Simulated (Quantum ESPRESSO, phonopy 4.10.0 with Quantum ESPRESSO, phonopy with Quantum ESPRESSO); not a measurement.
**C, 1 layer: zone-centre modes from displaced atoms**

Is this structure of C, 1 layer stable at the zone centre?

Program: Quantum ESPRESSO 7.5. Level of theory: DFT LDA, plane waves, GBRV ultrasoft pseudopotentials (first level). Results are calculated unless marked as measured.

## Step 1: Set-up

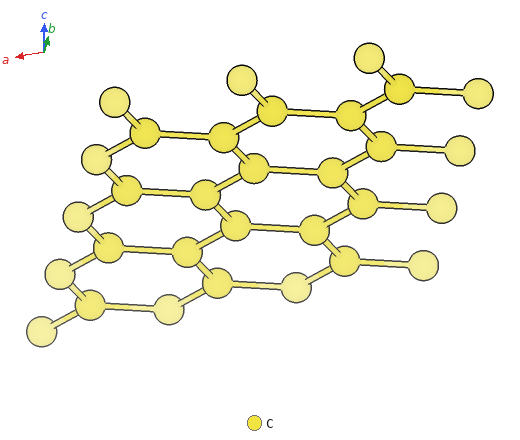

Start, viewed from a free direction; carbon yellow. 2×3×1 cells are drawn. Some periodic images of atoms are drawn too.

The cell holds 2 atoms: 2 C. Its edges and angles: a = 2.460 Å, b = 2.460 Å, c = 15.000 Å, α = 90.0°, β = 90.0°, γ = 120.0°. Vacuum lies along c.

Structure file:

```cif
data_structure
_symmetry_space_group_name_H-M 'P 1'
_symmetry_Int_Tables_number 1
_cell_length_a 2.4600
_cell_length_b 2.4600
_cell_length_c 15.0000
_cell_angle_alpha 90.000
_cell_angle_beta 90.000
_cell_angle_gamma 120.000
_cell_volume 78.61
loop_
_atom_site_label
_atom_site_type_symbol
_atom_site_fract_x
_atom_site_fract_y
_atom_site_fract_z
_atom_site_occupancy
C1 C 0.00000 0.00000 0.50000 1
C2 C 0.33333 0.66667 0.50000 1
```

## Step 2: Relaxing the cell, Quantum ESPRESSO LDA

A level has its own equilibrium cell, which is sought here; levels that aren't relaxed below take the first one's cell. Plane waves with GBRV ultrasoft potentials: the basis doesn't move with the atoms and converges with the cutoff.

Contents of relax.py:

```python
import os
import numpy as np
from ase.io import read, write
from ase.calculators.espresso import Espresso, EspressoProfile
from ase.constraints import FixSymmetry
from ase.optimize import BFGS
from ase.filters import FrechetCellFilter

def calculator(label):
    return Espresso(profile=EspressoProfile(command='mpirun -n 4 pw.x -nk 4', pseudo_dir=os.path.abspath('pseudo')), directory=label,
                    pseudopotentials={'C': 'C.upf'}, kpts=(15, 15, 1),
                    input_data=dict(ecutwfc=61.0, ecutrho=366.0, occupations='smearing', smearing='fd', degauss=0.00735, conv_thr=1e-10,
                                    mixing_beta=0.7, electron_maxstep=200, tprnfor=True, tstress=True))

atoms = read('POSCAR')
atoms.set_constraint(FixSymmetry(atoms, symprec=1e-3))
atoms.calc = calculator('relax')
opt = BFGS(FrechetCellFilter(atoms, mask=[1, 1, 0, 0, 0, 1]), trajectory='relax.traj')
if not opt.run(fmax=0.002, steps=80):
    raise RuntimeError('relaxation not converged')
print('cell', atoms.cell.cellpar().round(4), 'volume per atom', round(atoms.get_volume() / len(atoms), 4))
```

Contents of POSCAR:

```
C 
 1.0000000000000000
     1.2300000000000000   -2.1304224933097191    0.0000000000000000
     1.2300000000000000    2.1304224933097191    0.0000000000000000
     0.0000000000000000    0.0000000000000000   15.0000000000000000
 C  
   2
Direct
 -0.0000000000000000  0.0000000000000000  0.5000000000000000
  0.3333333333333333  0.6666666666666666  0.5000000000000000
```

The run is started by

```
python relax.py
```

What it wrote:

```text
[clock times left out]
Step          Energy          fmax
BFGS:    0     -313.647974        0.444982
BFGS:    1     -313.652199        0.229042
BFGS:    2     -313.653658        0.003491
BFGS:    3     -313.653659        0.000036
cell [  2.4441   2.4441  15.      90.      90.     120.    ] volume per atom 38.7987
```

Run time: 18 s. Hardware: 4 MPI ranks of Arm Neoverse V1, shared host; 68 s of CPU time.

The steps of the relaxation:

| step | energy less that of the first step (eV) | volume (Å³) |
| --- | --- | --- |
| 1 | 0.0000 | 78.61 |
| 2 | -0.0042 | 78.11 |
| 3 | -0.0057 | 77.59 |
| 4 | -0.0057 | 77.60 |

| cell as run | before | after | change |
| --- | --- | --- | --- |
| a (Å) | 2.460 | 2.444 | -0.6 % |
| b (Å) | 2.460 | 2.444 | -0.6 % |

The relaxed structure:

```
CELL_PARAMETERS angstrom
1.22203 -2.11662 0.00000
1.22203 2.11662 0.00000
0.00000 0.00000 15.00000
ATOMIC_POSITIONS crystal
C 0.00000 0.00000 0.50000
C 0.33333 0.66667 0.50000
```

Numbers from this step:

| Quantity | Value |
| --- | --- |
| area per atom | 2.587 Å² |

The cutoff is raised for this step, since the stress converges more slowly than the forces and a low one would shrink the cell.

## Step 3: Forces on displaced atoms, Quantum ESPRESSO LDA (own cell)

At the zone centre all cells move alike, so single atoms of the unit cell are moved, by 0.02 Å along the few directions that symmetry leaves unlike. In this tall cell the chosen directions point almost along c, so the in-plane shifts are only some thousandths of an Å and the in-plane and shear modes carry more noise.

Contents of forces.py:

```python
import os
import numpy as np
from ase.io import read, write
from ase.calculators.espresso import Espresso, EspressoProfile
from glob import glob

def calculator(label):
    return Espresso(profile=EspressoProfile(command='mpirun -n 4 pw.x -nk 4', pseudo_dir=os.path.abspath('pseudo')), directory=label,
                    pseudopotentials={'C': 'C.upf'}, kpts=(15, 15, 1),
                    input_data=dict(ecutwfc=45.0, ecutrho=270.0, occupations='smearing', smearing='fd', degauss=0.00735, conv_thr=1e-10,
                                    mixing_beta=0.7, electron_maxstep=200, tprnfor=True, tstress=False))

forces = []
for name in sorted(glob('POSCAR-*')):
    atoms = read(name, format='vasp')
    atoms.calc = calculator(name.replace('POSCAR', 'disp'))
    forces.append(atoms.get_forces())
    print(name, 'energy', round(atoms.get_potential_energy(), 6), 'eV  largest force', round(float(abs(forces[-1]).max()), 5), 'eV/A', flush=True)
np.save('forces.npy', np.array(forces))
```

Contents of POSCAR:

```
C 
 1.0000000000000000
     1.2220319963987742   -2.1166215062375047    0.0000000000000000
     1.2220319963987742    2.1166215062375047    0.0000000000000000
     0.0000000000000000    0.0000000000000000   15.0000000000000000
 C  
   2
Direct
 -0.0000000000000000 -0.0000000000000000  0.5000000000000000
  0.3333333333333333  0.6666666666666666  0.5000000000000000
```

Contents of displace.py:

```python
import phonopy
from phonopy.interface.calculator import read_crystal_structure, write_supercells_with_displacements

cell, info = read_crystal_structure('POSCAR', interface_mode='vasp')
ph = phonopy.Phonopy(cell, supercell_matrix=[1, 1, 1], primitive_matrix='P')
ph.generate_displacements(distance=0.02)
write_supercells_with_displacements('vasp', ph.supercell, ph.supercells_with_displacements)
ph.save('phonopy_disp.yaml')
print(len(ph.supercells_with_displacements), 'displaced supercells of', len(ph.supercell), 'atoms')
```

The run is started by

```
python displace.py
python forces.py
```

What it wrote:

```text
POSCAR-001 energy -313.646012 eV  largest force 0.35297 eV/A
```

Run time: 7 s. Hardware: 4 MPI ranks.

The largest force component is 0.35 eV/Å. The forces are taken at 45 Ry, well under the cutoff of the relaxation, so they carry a larger basis error.

## Step 4: From forces to phonons, Quantum ESPRESSO LDA (own cell)

Forces over shifts give the constants, symmetry fills in the rest, and the drift of the forces is removed so that the acoustic modes vanish at Γ.

Contents of phonons.py:

```python
import numpy as np
import phonopy

ph = phonopy.load('phonopy_disp.yaml', produce_fc=False, is_nac=False)
f = np.load('forces.npy')
ph.forces = f - f.mean(axis=1, keepdims=True)
ph.produce_force_constants()
ph.symmetrize_force_constants()
ph.run_qpoints([[0, 0, 0]])
print('THz', np.round(ph.qpoints.frequencies[0], 3))
ph.set_irreps([0, 0, 0], degeneracy_tolerance=0.05)
ph.show_irreps()
```

The run is started by

```
python phonons.py
```

What it wrote:

```text
THz [-0.    -0.     0.    26.976 46.848 46.848]

-------------------------------
  Irreducible representations
-------------------------------
q-point: [0. 0. 0.]
Point group: 6/mmm
Point group at q-point: 6/mmm

Original rotation matrices:

     1         2         3         4         5         6
 --------  --------  --------  --------  --------  --------
  1  0  0  -1  0  0   1 -1  0  -1  1  0   0 -1  0   0  1  0
  0  1  0   0 -1  0   1  0  0  -1  0  0   1 -1  0  -1  1  0
  0  0  1   0  0 -1   0  0  1   0  0 -1   0  0  1   0  0 -1

     7         8         9        10        11        12
 --------  --------  --------  --------  --------  --------
 -1  0  0   1  0  0  -1  1  0   1 -1  0   0  1  0   0 -1  0
  0 -1  0   0  1  0  -1  0  0   1  0  0  -1  1  0   1 -1  0
  0  0  1   0  0 -1   0  0  1   0  0 -1   0  0  1   0  0 -1

    13        14        15        16        17        18
 --------  --------  --------  --------  --------  --------
  1  0  0  -1  0  0   1 -1  0  -1  1  0   0 -1  0   0  1  0
  1 -1  0  -1  1  0   0 -1  0   0  1  0  -1  0  0   1  0  0
  0  0 -1   0  0  1   0  0 -1   0  0  1   0  0 -1   0  0  1

    19        20        21        22        23        24
 --------  --------  --------  --------  --------  --------
 -1  0  0   1  0  0  -1  1  0   1 -1  0   0  1  0   0 -1  0
 -1  1  0   1 -1  0   0  1  0   0 -1  0   1  0  0  -1  0  0
  0  0 -1   0  0  1   0  0 -1   0  0  1   0  0 -1   0  0  1

Transformation matrix:

 0.000  1.000  0.000
-1.000  1.000  0.000
 0.000  0.000  1.000

Rotation matrices after transformation matrix:

     E         i        C6        S3        C3        S6
 --------  --------  --------  --------  --------  --------
  1  0  0  -1  0  0   1 -1  0  -1  1  0   0 -1  0   0  1  0
  0  1  0   0 -1  0   1  0  0  -1  0  0   1 -1  0  -1  1  0
  0  0  1   0  0 -1   0  0  1   0  0 -1   0  0  1   0  0 -1

    C2        sgh       C3        S6        C6        S3
 --------  --------  --------  --------  --------  --------
 -1  0  0   1  0  0  -1  1  0   1 -1  0   0  1  0   0 -1  0
  0 -1  0   0  1  0  -1  0  0   1  0  0  -1  1  0   1 -1  0
  0  0  1   0  0 -1   0  0  1   0  0 -1   0  0  1   0  0 -1

   C2''       sgv       C2'       sgd      C2''       sgv
 --------  --------  --------  --------  --------  --------
  0 -1  0   0  1  0  -1  0  0   1  0  0  -1  1  0   1 -1  0
 -1  0  0   1  0  0  -1  1  0   1 -1  0   0  1  0   0 -1  0
  0  0 -1   0  0  1   0  0 -1   0  0  1   0  0 -1   0  0  1

    C2'       sgd      C2''       sgv       C2'       sgd
 --------  --------  --------  --------  --------  --------
  0  1  0   0 -1  0   1  0  0  -1  0  0   1 -1  0  -1  1  0
  1  0  0  -1  0  0   1 -1  0  -1  1  0   0 -1  0   0  1  0
  0  0 -1   0  0  1   0  0 -1   0  0  1   0  0 -1   0  0  1

Character table:

  1 (  -0.000): Not found. Try adjusting tolerance value in IRREPS.
    ( 3,   0.0) ( 3, 180.0) ( 2,   0.0) ( 2, 180.0) ( 0,   0.0) ( 0,   0.0)
    ( 1, 180.0) ( 1,   0.0) ( 0,   0.0) ( 0,   0.0) ( 2,   0.0) ( 2, 180.0)
    ( 1, 180.0) ( 1,   0.0) ( 1, 180.0) ( 1,   0.0) ( 1, 180.0) ( 1,   0.0)
    ( 1, 180.0) ( 1,   0.0) ( 1, 180.0) ( 1,   0.0) ( 1, 180.0) ( 1,   0.0)

  4 (  26.976): B1g
    ( 1,   0.0) ( 1,   0.0) ( 1, 180.0) ( 1, 180.0) ( 1,   0.0) ( 1,   0.0)
    ( 1, 180.0) ( 1, 180.0) ( 1,   0.0) ( 1,   0.0) ( 1, 180.0) ( 1, 180.0)
    ( 1, 180.0) ( 1, 180.0) ( 1,   0.0) ( 1,   0.0) ( 1, 180.0) ( 1, 180.0)
    ( 1,   0.0) ( 1,   0.0) ( 1, 180.0) ( 1, 180.0) ( 1,   0.0) ( 1,   0.0)

  5 (  46.848): E2g
    ( 2,   0.0) ( 2,   0.0) ( 1, 180.0) ( 1, 180.0) ( 1, 180.0) ( 1, 180.0)
    ( 2,   0.0) ( 2,   0.0) ( 1, 180.0) ( 1, 180.0) ( 1, 180.0) ( 1, 180.0)
    ( 0,   0.0) ( 0,   0.0) ( 0,   0.0) ( 0,   0.0) ( 0,   0.0) ( 0,   0.0)
    ( 0,   0.0) ( 0,   0.0) ( 0,   0.0) ( 0,   0.0) ( 0,   0.0) ( 0,   0.0)
```

Numbers from this step:

* highest optical zone-centre mode (no LO-TO term): 1563 cm⁻¹
* lowest optical zone-centre mode: 899.8 cm⁻¹

No LO-TO term; unit eigenvectors of the mass-weighted matrix. Modes at Γ:

| mode | frequency (cm⁻¹) |
| --- | --- |
| 1 | 0.0 |
| 2 | 0.0 |
| 3 | 0.0 |
| 4 | 899.8 |
| 5 | 1562.7 |
| 6 | 1562.7 |

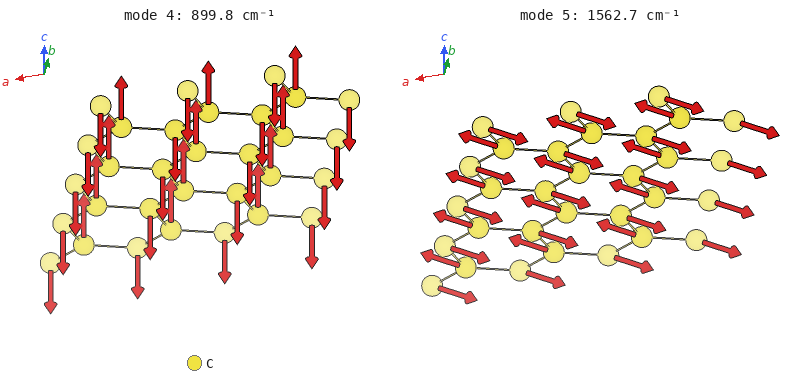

Displacement patterns of modes 4 and 5 at Γ; arrows are exaggerated. 2×3×1 cells are drawn. Some periodic images of atoms are drawn too.

The lowest optical mode at Γ lies at 900 cm⁻¹.

## Step 5: Relaxing the cell, Quantum ESPRESSO PBEsol

A level has its own equilibrium cell, which is sought here; levels that aren't relaxed below take the first one's cell. Plane waves with GBRV ultrasoft potentials: the basis doesn't move with the atoms and converges with the cutoff.

The potential files change with the level, under the same file names as before.

This step: DFT PBEsol, plane waves, GBRV ultrasoft pseudopotentials (Quantum ESPRESSO 7.5).

relax.py is that of step 2.

POSCAR is that of step 3.

The run is started by

```
python relax.py
```

What it wrote:

```text
[clock times left out]
Step          Energy          fmax
BFGS:    0     -312.251616        0.432111
BFGS:    1     -312.255657        0.215135
BFGS:    2     -312.257034        0.002993
BFGS:    3     -312.257036        0.000036
cell [  2.4592   2.4592  15.      90.      90.     120.    ] volume per atom 39.282
```

Wall time 20 s (4 MPI ranks); 77 s of CPU time.

The steps of the relaxation:

| step | energy less that of the first step (eV) | volume (Å³) |
| --- | --- | --- |
| 1 | 0.0000 | 77.60 |
| 2 | -0.0040 | 78.08 |
| 3 | -0.0054 | 78.56 |
| 4 | -0.0054 | 78.56 |

| cell as run | before | after | change |
| --- | --- | --- | --- |
| a (Å) | 2.444 | 2.459 | +0.6 % |
| b (Å) | 2.444 | 2.459 | +0.6 % |

The relaxed structure:

```
C
1.0
     1.22962   -2.12976    0.00000
     1.22962    2.12976    0.00000
     0.00000    0.00000   15.00000
C
2
Direct
  0.00000 0.00000 0.50000
  0.33333 0.66667 0.50000
```

Worked out from the results:

| Quantity | Value |
| --- | --- |
| area per atom | 2.619 Å² |

The cutoff is raised for this step, since the stress converges more slowly than the forces and a low one would shrink the cell.

## Step 6: Displaced cells, Quantum ESPRESSO PBEsol (own cell)

In this tall cell the chosen directions point almost along c, so the in-plane shifts are only some thousandths of an Å and the in-plane and shear modes carry more noise.

forces.py is that of step 3.

Contents of POSCAR:

```
C 
 1.0000000000000000
     1.2296198093551871   -2.1297639837963409    0.0000000000000000
     1.2296198093551871    2.1297639837963409    0.0000000000000000
     0.0000000000000000    0.0000000000000000   15.0000000000000000
 C  
   2
Direct
 -0.0000000000000000 -0.0000000000000000  0.5000000000000000
  0.3333333333333333  0.6666666666666666  0.5000000000000000
```

displace.py is that of step 3.

The run is started by

```
python displace.py
python forces.py
```

What it wrote:

```text
POSCAR-001 energy -312.249862 eV  largest force 0.33672 eV/A
```

Run time: 7.5 s. Hardware: 4 MPI ranks; 28 s of CPU time.

The largest force component is 0.34 eV/Å. The forces are taken at 45 Ry, well under the cutoff of the relaxation, so they carry a larger basis error.

## Step 7: From forces to phonons, Quantum ESPRESSO PBEsol (own cell)

phonons.py is that of step 4.

The run is started by

```
python phonons.py
```

What it wrote:

```text
THz [-0.     0.     0.    26.35  46.301 46.301]

-------------------------------
  Irreducible representations
-------------------------------
q-point: [0. 0. 0.]
Point group: 6/mmm
Point group at q-point: 6/mmm

Original rotation matrices:

     1         2         3         4         5         6
 --------  --------  --------  --------  --------  --------
  1  0  0  -1  0  0   1 -1  0  -1  1  0   0 -1  0   0  1  0
  0  1  0   0 -1  0   1  0  0  -1  0  0   1 -1  0  -1  1  0
  0  0  1   0  0 -1   0  0  1   0  0 -1   0  0  1   0  0 -1

     7         8         9        10        11        12
 --------  --------  --------  --------  --------  --------
 -1  0  0   1  0  0  -1  1  0   1 -1  0   0  1  0   0 -1  0
  0 -1  0   0  1  0  -1  0  0   1  0  0  -1  1  0   1 -1  0
  0  0  1   0  0 -1   0  0  1   0  0 -1   0  0  1   0  0 -1

    13        14        15        16        17        18
 --------  --------  --------  --------  --------  --------
  1  0  0  -1  0  0   1 -1  0  -1  1  0   0 -1  0   0  1  0
  1 -1  0  -1  1  0   0 -1  0   0  1  0  -1  0  0   1  0  0
  0  0 -1   0  0  1   0  0 -1   0  0  1   0  0 -1   0  0  1

    19        20        21        22        23        24
 --------  --------  --------  --------  --------  --------
 -1  0  0   1  0  0  -1  1  0   1 -1  0   0  1  0   0 -1  0
 -1  1  0   1 -1  0   0  1  0   0 -1  0   1  0  0  -1  0  0
  0  0 -1   0  0  1   0  0 -1   0  0  1   0  0 -1   0  0  1

Transformation matrix:

 0.000  1.000  0.000
-1.000  1.000  0.000
 0.000  0.000  1.000

Rotation matrices after transformation matrix:

     E         i        C6        S3        C3        S6
 --------  --------  --------  --------  --------  --------
  1  0  0  -1  0  0   1 -1  0  -1  1  0   0 -1  0   0  1  0
  0  1  0   0 -1  0   1  0  0  -1  0  0   1 -1  0  -1  1  0
  0  0  1   0  0 -1   0  0  1   0  0 -1   0  0  1   0  0 -1

    C2        sgh       C3        S6        C6        S3
 --------  --------  --------  --------  --------  --------
 -1  0  0   1  0  0  -1  1  0   1 -1  0   0  1  0   0 -1  0
  0 -1  0   0  1  0  -1  0  0   1  0  0  -1  1  0   1 -1  0
  0  0  1   0  0 -1   0  0  1   0  0 -1   0  0  1   0  0 -1

   C2''       sgv       C2'       sgd      C2''       sgv
 --------  --------  --------  --------  --------  --------
  0 -1  0   0  1  0  -1  0  0   1  0  0  -1  1  0   1 -1  0
 -1  0  0   1  0  0  -1  1  0   1 -1  0   0  1  0   0 -1  0
  0  0 -1   0  0  1   0  0 -1   0  0  1   0  0 -1   0  0  1

    C2'       sgd      C2''       sgv       C2'       sgd
 --------  --------  --------  --------  --------  --------
  0  1  0   0 -1  0   1  0  0  -1  0  0   1 -1  0  -1  1  0
  1  0  0  -1  0  0   1 -1  0  -1  1  0   0 -1  0   0  1  0
  0  0 -1   0  0  1   0  0 -1   0  0  1   0  0 -1   0  0  1

Character table:

  1 (  -0.000): Not found. Try adjusting tolerance value in IRREPS.
    ( 3,   0.0) ( 3, 180.0) ( 2,   0.0) ( 2, 180.0) ( 0,   0.0) ( 0,   0.0)
    ( 1, 180.0) ( 1,   0.0) ( 0,   0.0) ( 0,   0.0) ( 2,   0.0) ( 2, 180.0)
    ( 1, 180.0) ( 1,   0.0) ( 1, 180.0) ( 1,   0.0) ( 1, 180.0) ( 1,   0.0)
    ( 1, 180.0) ( 1,   0.0) ( 1, 180.0) ( 1,   0.0) ( 1, 180.0) ( 1,   0.0)

  4 (  26.350): B1g
    ( 1,   0.0) ( 1,   0.0) ( 1, 180.0) ( 1, 180.0) ( 1,   0.0) ( 1,   0.0)
    ( 1, 180.0) ( 1, 180.0) ( 1,   0.0) ( 1,   0.0) ( 1, 180.0) ( 1, 180.0)
    ( 1, 180.0) ( 1, 180.0) ( 1,   0.0) ( 1,   0.0) ( 1, 180.0) ( 1, 180.0)
    ( 1,   0.0) ( 1,   0.0) ( 1, 180.0) ( 1, 180.0) ( 1,   0.0) ( 1,   0.0)

  5 (  46.301): E2g
    ( 2,   0.0) ( 2,   0.0) ( 1, 180.0) ( 1, 180.0) ( 1, 180.0) ( 1, 180.0)
    ( 2,   0.0) ( 2,   0.0) ( 1, 180.0) ( 1, 180.0) ( 1, 180.0) ( 1, 180.0)
    ( 0,   0.0) ( 0,   0.0) ( 0,   0.0) ( 0,   0.0) ( 0,   0.0) ( 0,   0.0)
    ( 0,   0.0) ( 0,   0.0) ( 0,   0.0) ( 0,   0.0) ( 0,   0.0) ( 0,   0.0)
```

Numbers from this step:

| Property | Result |
| --- | --- |
| highest optical zone-centre mode (no LO-TO term) | 1544 cm⁻¹ |
| lowest optical zone-centre mode | 878.9 cm⁻¹ |

No LO-TO term; unit eigenvectors of the mass-weighted matrix. Modes at Γ:

| mode | frequency (cm⁻¹) |
| --- | --- |
| 1 | 0.0 |
| 2 | 0.0 |
| 3 | 0.0 |
| 4 | 878.9 |
| 5 | 1544.4 |
| 6 | 1544.4 |

The highest optical mode goes from 1563 cm⁻¹ in the first level to 1544 cm⁻¹, in a cell 1.2 % larger, which alone would push it that way.

## Step 8: The two compared: Quantum ESPRESSO LDA GBRV ultrasoft 45 (own cell) and Quantum ESPRESSO PBEsol GBRV ultrasoft 45 (own cell)

Modes are matched by rank at each shared wavevector, so modes of unlike symmetry can be paired where their order differs.

Numbers from this step:

| Property | Result |
| --- | --- |
| root-mean-square difference | 19.18 cm⁻¹ |
| largest difference | 20.89 cm⁻¹ |

Mode numbers are those of the first run; the acoustic modes at Γ are left out. Frequencies side by side, by row:

| q (reciprocal lattice) | mode | Quantum ESPRESSO LDA GBRV ultrasoft 45 (own cell) (cm⁻¹) | Quantum ESPRESSO PBEsol GBRV ultrasoft 45 (own cell) (cm⁻¹) |
| --- | --- | --- | --- |
| 0 0 0 | 4 | 899.8 | 878.9 |
| 0 0 0 | 5 | 1563 | 1544 |
| 0 0 0 | 6 | 1563 | 1544 |

The largest difference on the solved modes is 20.9 cm⁻¹, 1.3 % of the first level's highest frequency, between 900 and 879 cm⁻¹ as paired by rank.

## Step 9: All levels side by side

Results and cost are set side by side.

Optical modes at the zone centre, no LO-TO term; the CPU times of displaced-cell rows hold their relaxation where they had one. Levels:

| level | volume (Å³/atom) | highest (cm⁻¹) | median (cm⁻¹) | lowest optical (cm⁻¹) | imaginary modes | CPU time (s) |
| --- | --- | --- | --- | --- | --- | --- |
| Quantum ESPRESSO LDA GBRV ultrasoft 45 (own cell) | 38.8 | 1563 | 1563 | 899.8 | 0 | 93.6 |
| Quantum ESPRESSO PBEsol GBRV ultrasoft 45 (own cell) | 39.28 | 1544 | 1544 | 878.9 | 0 | 105 |

The highest mode spans 1544.4 to 1562.7 cm⁻¹ over the rows.

## Step 10: What came out

```yaml
space_group_after_relaxation: P6/mmm
highest_and_lowest_optical_mode_quantum_espresso_lda_gbrv_ultrasoft_45_own_cell: 1563 and 900 cm⁻¹
highest_and_lowest_optical_mode_quantum_espresso_pbesol_gbrv_ultrasoft_45_own_cell: 1544 and 879 cm⁻¹
highest_optical_zone_centre_mode_no_lo_to_term_first_level: 1563 cm⁻¹
```

**Reading.** With Quantum ESPRESSO LDA the optical modes of C at the zone centre run from 900 to 1563 cm⁻¹, so it is stable at Γ. Each in its own relaxed cell, Quantum ESPRESSO PBEsol GBRV ultrasoft 45 misses Quantum ESPRESSO LDA GBRV ultrasoft 45 by 1.2 % of its highest frequency (root mean square). Where modes are paired by rank, a crossing of modes can hide larger changes than these shares show. No row of the table has an imaginary mode at the zone centre; other wavevectors were not solved. These are harmonic frequencies at zero temperature: anharmonic shifts and linewidths and thermal expansion are left out. The sheet is repeated along c with vacuum between and no cut of the Coulomb interaction. In a metal the frequencies hang on the k mesh and the smearing, most of all near Kohn anomalies. The cell holds a single layer. Volumes include the vacuum, so their changes are changes of area.

[Host names and launcher messages were left out of these logs when they were recorded.]

[Logs are printed without paths, hosts, clocks, repeated set-up lines and the standing remarks that a program may print on its own settings, such as how far it seeks lower states.]

[Hosts, paths, dates, database ids (printed as entryN), source tags and the programs' standing remarks are cut or masked in the printed files.]
